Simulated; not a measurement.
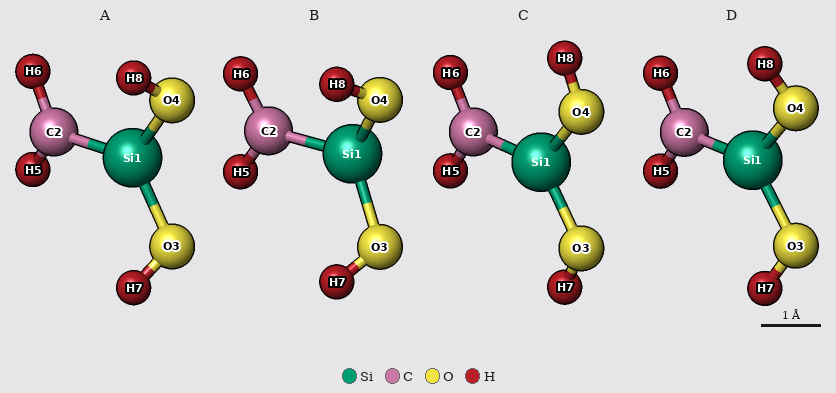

4 geometries from one relaxation of CH₄O₂Si, in shuffled order. The picture is a ball-and-stick view, seen from a free direction.

It is one of the separated products of a reaction.

Computed with an electronic-structure code, RKS PBE0-D4/def2-TZVP. Settings: force threshold 0.005 eV/Å; at most 200 steps.

> Put them in the order of the run, from the start to the converged end.

B, A, D, C. They are steps 0, 2, 4, 8, at +48.1 kJ/mol, +23.7 kJ/mol, +13.7 kJ/mol relative to the last. After 8 geometry steps the energy has fallen by 48.1 kJ/mol. The largest force component goes from 1.3 to 0.0022 eV/Å. The largest moves after the best rigid fit, 0.61 Å, are those of H7 and H8. By element the largest moves are H 0.61 Å, Si 0.48 Å, O 0.32 Å, C 0.08 Å. Near-neighbour distances that change, for instance: Si1–O3 1.656 → 1.622 Å, Si1–C2 1.705 → 1.686 Å. Among the angles between lasting bonds that change: O3–Si1–O4 112.4° → 104.1°, C2–Si1–O3 119.9° → 128.0°, Si1–O3–H7 113.0° → 116.5°.

Time and hardware: the PBE0-D4/def2-TZVP relaxation behind this (8 atoms in its input) took 9 s (wall time) on 8 threads of Arm Neoverse V1. Launch command: `dft run in.yaml --threads 8 --pin off --events-out ev --progress --plain --max-ram 19148MiB`. The host was shared with other jobs. The program was a development build.
